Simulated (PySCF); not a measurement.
# Excited-state calculation, with input and output: C$_{6}$H$_{2}$N$_{4}$

The run: excited-state calculation of C$_{6}$H$_{2}$N$_{4}$, SMILES N#Cc1ccnc(C#N)n1. Method and program: TDA revPBE/6-311G**, vertical, gas phase, core orbitals frozen in the response (PySCF 2.14.0).

The geometry comes from this level: GFN2-xTB. It belongs to a series of runs on one base structure; here: revPBE/6-311G**; 25 states, TDA.

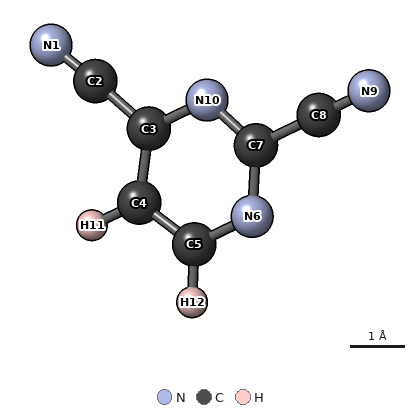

*The input geometry (ball-and-stick view, seen at a tilt; atoms are numbered from 1 in the order of the input).*

Bond lengths as drawn: C–C 1.39 to 1.43 Å, C–H 1.08 Å and C–N 1.14 to 1.33 Å.

**The input**
```
{"job": {"kind": "uv", "xc": "revPBE", "basis": "6-311G**", "nstates": 25, "ntriplets": 2, "tda": true}, "charge": 0, "multiplicity": 1}
N     -3.175565     1.621832    -0.715988
C     -2.181699     1.103532    -0.488345
C     -0.974389     0.406073    -0.189650
C     -1.022292    -0.917462     0.258658
C      0.204577    -1.513182     0.523850
N      1.347440    -0.873357     0.363806
C      1.279818     0.382827    -0.067343
C      2.518332     1.076245    -0.241932
N      3.509692     1.628301    -0.380736
N      0.173549     1.054248    -0.351600
H     -1.957855    -1.436285     0.387237
H      0.279590    -2.533457     0.876015
```

The first line tells a small driver script what to run in PySCF; the rest is the geometry in Å.

Run on 1 CPU thread, shared host.

Launch command:
```bash
OMP_NUM_THREADS=1 python <driver script> task.json out
```

**The program's output**
```
coarse grid: 12008 points
cycle   1  E = -448.7161246676  dE =  1.802e+00  |g| = 6.523e-01  |ddm| = 3.719e+00
cycle   2  E = -448.0405000374  dE =  6.756e-01  |g| = 1.815e+00  |ddm| = 2.842e+00
cycle   3  E = -448.7874852002  dE = -7.470e-01  |g| = 3.464e-01  |ddm| = 2.080e+00
cycle   4  E = -448.8115041142  dE = -2.402e-02  |g| = 1.313e-01  |ddm| = 3.150e-01
cycle   5  E = -448.8150214288  dE = -3.517e-03  |g| = 3.563e-02  |ddm| = 1.227e-01
cycle   6  E = -448.8152455890  dE = -2.242e-04  |g| = 1.633e-02  |ddm| = 3.366e-02
cycle   7  E = -448.8153113087  dE = -6.572e-05  |g| = 4.754e-03  |ddm| = 1.666e-02
cycle   8  E = -448.8153159473  dE = -4.639e-06  |g| = 2.644e-03  |ddm| = 5.203e-03
final grid: 121960 points
cycle   9  E = -448.7845295201  dE = -6.707e-05  |g| = 1.101e-02  |ddm| = 5.739e-02
cycle  10  E = -448.7843335267  dE =  1.960e-04  |g| = 3.217e-02  |ddm| = 3.408e-02
cycle  11  E = -448.7845496720  dE = -2.161e-04  |g| = 4.718e-03  |ddm| = 2.591e-02
cycle  12  E = -448.7845544088  dE = -4.737e-06  |g| = 1.447e-03  |ddm| = 4.411e-03
cycle  13  E = -448.7845548973  dE = -4.884e-07  |g| = 4.825e-04  |ddm| = 1.459e-03
cycle  14  E = -448.7845549280  dE = -3.074e-08  |g| = 3.169e-04  |ddm| = 5.215e-04
cycle  15  E = -448.7845549497  dE = -2.167e-08  |g| = 7.848e-05  |ddm| = 2.425e-04
cycle  16  E = -448.7845549509  dE = -1.211e-09  |g| = 3.343e-05  |ddm| = 9.182e-05
cycle  17  E = -448.7845549511  dE = -2.461e-10  |g| = 9.383e-06  |ddm| = 2.903e-05
```

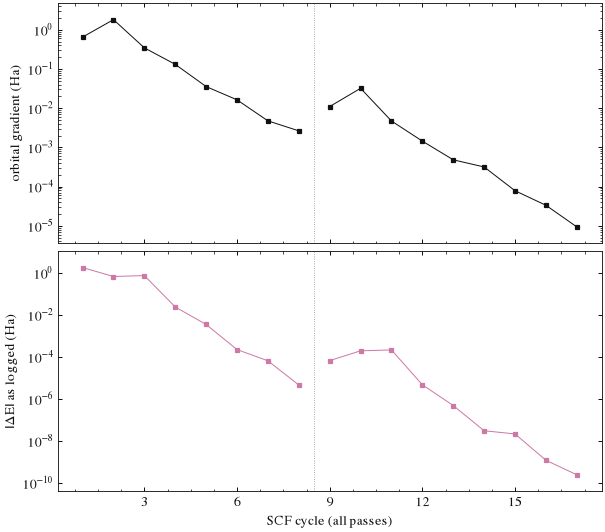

*Convergence of the self-consistent field: orbital gradient and size of the energy change against the SCF cycle. The dotted line marks the change from a coarse to the final integration grid.*

The first 8 cycles use a coarse grid, the final grid takes over at cycle 9, and the field converges after 17 cycles in all.

```
converged SCF energy = -448.7845549511

Static polarisability (au): isotropic 83.220, principal 36.600 86.779 126.280

Singlet excitations
state   eV       nm        f      main configurations
  1   3.3021    375.5   0.00127   H->L 0.97
  2   3.6062    343.8   0.00146   H->L+1 0.97
  3   4.7044    263.5   0.02254   H-1->L 0.38, H-1->L+1 0.29, H-3->L 0.23
  4   4.7558    260.7   0.00039   H-2->L 0.96
  5   5.0586    245.1   0.00001   H-4->L 0.99
  6   5.1291    241.7   0.00159   H-2->L+1 0.84, H-5->L 0.12
  7   5.2937    234.2   0.00023   H-5->L 0.83, H-2->L+1 0.11
  8   5.3751    230.7   0.00017   H-6->L 0.93
  9   5.3834    230.3   0.09977   H-1->L 0.33, H-1->L+1 0.23, H-3->L+1 0.18
 10   5.4086    229.2   0.00005   H-4->L+1 0.96
 11   5.6167    220.7   0.00313   H-7->L 0.75, H-7->L+1 0.12, H-5->L+1 0.10
 12   5.6613    219.0   0.00016   H-6->L+1 0.52, H-5->L+1 0.40
 13   5.7591    215.3   0.00089   H-6->L+1 0.44, H-5->L+1 0.39, H-7->L 0.09
 14   5.8124    213.3   0.19633   H-3->L 0.42, H-8->L 0.29, H-1->L 0.10
 15   5.8429    212.2   0.00574   H-7->L+1 0.81
 16   5.8926    210.4   0.20273   H-3->L+1 0.40, H-1->L+1 0.24, H-8->L+1 0.14
 17   6.0877    203.7   0.04972   H->L+2 0.90
 18   6.3387    195.6   0.00104   H->L+3 0.98
 19   6.3564    195.1   0.14268   H-8->L 0.39, H-9->L+1 0.25, H-3->L 0.14
 20   6.6572    186.2   0.02936   H->L+4 0.94
 21   6.8413    181.2   0.07437   H-8->L+1 0.48, H-9->L 0.18, H-9->L+1 0.08
 22   7.0939    174.8   0.00000   H-1->L+2 1.00
 23   7.2546    170.9   0.02663   H->L+5 0.88
 24   7.3250    169.3   0.16816   H-9->L 0.32, H-1->L+3 0.28, H-2->L+2 0.10
 25   7.5095    165.1   0.09874   H-2->L+2 0.70, H-9->L+1 0.12

Triplet excitations (Tamm-Dancoff, eV): 2.9196 3.2842
```

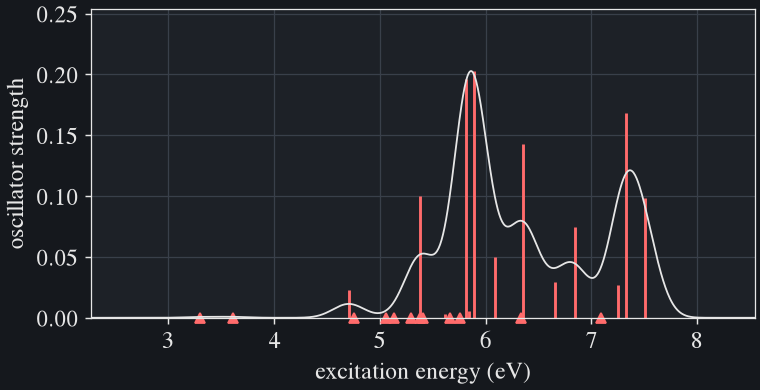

*Computed excitations as sticks (degenerate states added up, dark ones marked on the axis), with a Gaussian envelope of 0.35 eV full width at half maximum, scaled to the tallest.*

Of the 25 states the lowest lies at 3.30 eV (f = 0.001); the strongest line is at 5.89 eV, or 210 nm (f = 0.203).

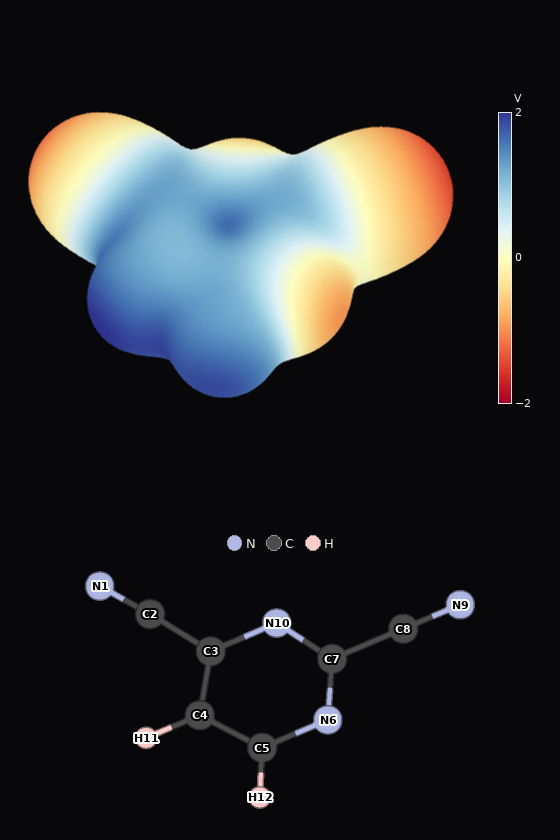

*The electrostatic potential painted on the density surface at 0.002 e/bohr³, seen at a tilt; the colour scale runs from red (negative) to blue (positive). The bare structure is drawn below in the same view.*

A positive charge is drawn to the negative regions and a negative charge to the positive ones. Its dipole moment is 5.06 D.

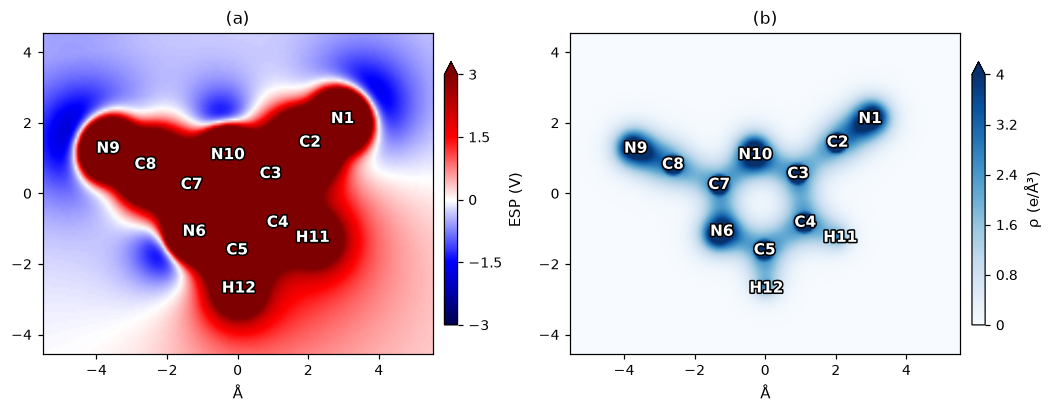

*(a) molecular electrostatic potential; (b) electron density on the molecular plane.*

Atoms in the plane: N, C and H. C–N (1.14 Å): ρ is about 3.6 e/Å³ halfway. C–C (1.39 Å): ρ at the midpoint is about 2.1 e/Å³. C–H (1.08 Å): ρ at the midpoint is about 2.1 e/Å³.

**Summary**

```csv
quantity,value
outcome,converged
total energy,−448.784555 hartree
HOMO,−7.01 eV
LUMO,−3.86 eV
dipole moment,5.06 D
mean polarisability,83.22 a.u.
lowest singlet excitation,3.30 eV
wall time,48 s
peak memory,0.71 GiB
```

Settings chosen away from the usual ones: revPBE/6-311G**; 25 states, TDA.

Hardware: one thread of Arm Neoverse V1. The machine was shared with other jobs.
